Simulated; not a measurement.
# Pair distribution of Mg₁₀Fe₂Ge₂₃O₅₉ glass

A Mg₁₀Fe₂Ge₂₃O₅₉ glass at 3.74 g/cm³. 94 atoms were melted at 4000 K with the pair potential of Pedone and co-workers (2006) and cooled to 300 K at 100 K/ps; the structure is a snapshot at 300 K. g(r) compares the number of pairs at each distance with that of a uniform spread of atoms, here smoothed by 0.05 Å. Other pairs aren't drawn.

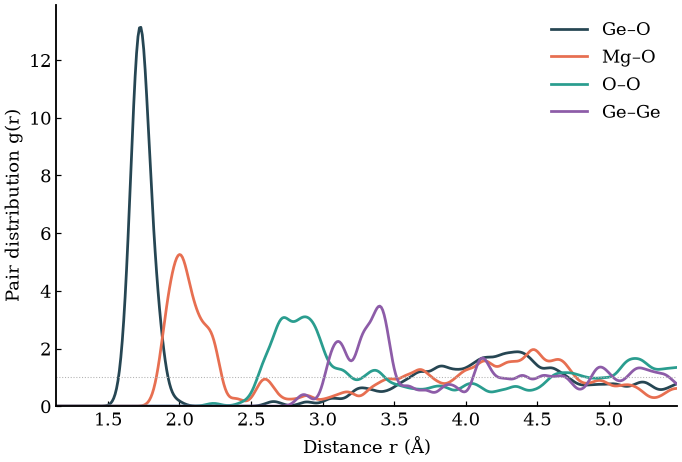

The Ge–O bonds average 1.75 Å, with a spread of 0.06 Å, and no Ge–O pair lies between 1.98 and 2.63 Å, so neighbours can be counted without a choice of cutoff: 4.13 for each Ge atom on average. The first O–O peak is at 2.82 Å, 1.62 times the bond length; in a regular tetrahedron the edge is 1.63 times the distance from the centre to a corner. g(r) of Mg–O peaks at 2.0 Å. Counted to 2.4 Å, a Mg atom has 3.9 O neighbours on average, and 0.1 Å less makes that 3.8. The curves end at 5.5 Å, half the width of the periodic box.

Unless a measurement is named, the values are calculated.

Cost of the run (SCF, PBE, spin-polarised, Mg10Fe2Ge23O59, 94 atoms, k-mesh 1×1×1, cutoff 420 eV): 99 s of wall time on 4 threads of Arm Neoverse V1, shared host.
